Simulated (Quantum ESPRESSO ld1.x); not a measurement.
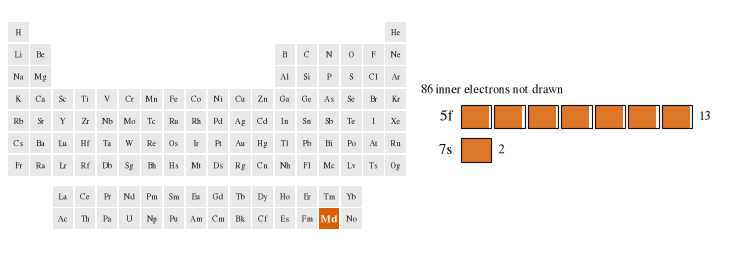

*Left, the place of mendelevium in the periodic table; right, the outer shells as the input fills them: a box for each of the 2l + 1 orbitals, shaded by the share of the shell that is filled, with the electron count at the right.*

# Run report: Md, atomic calculation

Md, configuration typed as [Rn] 5f13 7s2. Level asked for: radial all-electron Kohn-Sham run of Quantum ESPRESSO ld1.x with rel=1, lsd=2, dft='PW' as typed.

Input:
```
 &input
    zed=101.0,
    iswitch=1,
    rel=1,
    lsd=2,
    dft='PW',
    config='[Rn] 5f13 7s2',
    verbosity='high',
    prefix='ld1',
    max_out_wfc=37,
    file_charge='ld1.rho',
 /
```

Hardware: 1 CPU thread, shared host.

Launched with:
```bash
OMP_NUM_THREADS=1 ld1.x < ld1.in > ld1.out
```

Output:
```
     Program LD1 v.7.5 starts

 %%%%%%%%%%%%%%%%%%%%%%%%%%%%%%%%%%%%%%%%%%%%%%%%%%%%%%%%%%%%%%%%%%%%%%%%%%%%%%
     Error in routine ld1_readin (1):
     lsd not correct
 %%%%%%%%%%%%%%%%%%%%%%%%%%%%%%%%%%%%%%%%%%%%%%%%%%%%%%%%%%%%%%%%%%%%%%%%%%%%%%

     stopping ...
```

What the run reported:

- outcome: refused by the program

Diagnosis:

The input is odd on purpose: lsd out of range. The program refused the input: “Error in routine ld1_readin (1): lsd not correct”.

Time and hardware: the calculation behind this lasted 0.51 s of wall time on one thread (processor not recorded). Quantum ESPRESSO was version 7.5.
